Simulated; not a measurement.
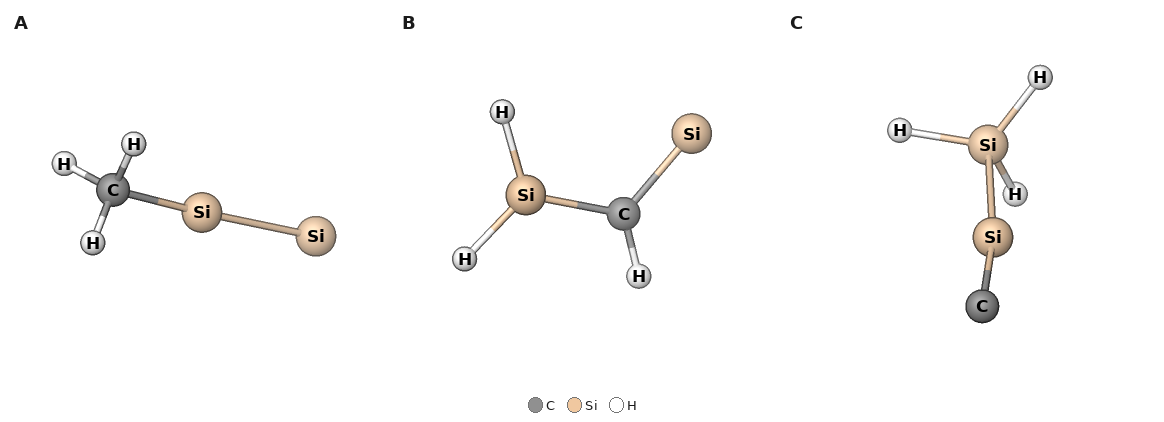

3 stationary structures of one formula. State: charge +1, singlet. Geometries: PBE0-D4/def2-TZVP. Electronic energies: RHF-CCSD(T) (frozen core)/def2-TZVPP, without zero-point energy. No frequency run is at hand to confirm each as a minimum.

**Which structure is the most stable?**

B is lowest (Cs); A lies 30.7 kcal/mol above it, C lies 130.8 kcal/mol above it.

Cost: 3 timed runs behind this (CCSD(T)/def2-TZVPP; inputs of 6 atoms) took 11 s to 1.7 min of wall time each, on 2 threads of Arm Neoverse V2. The hosts were shared, and the program was a development build.
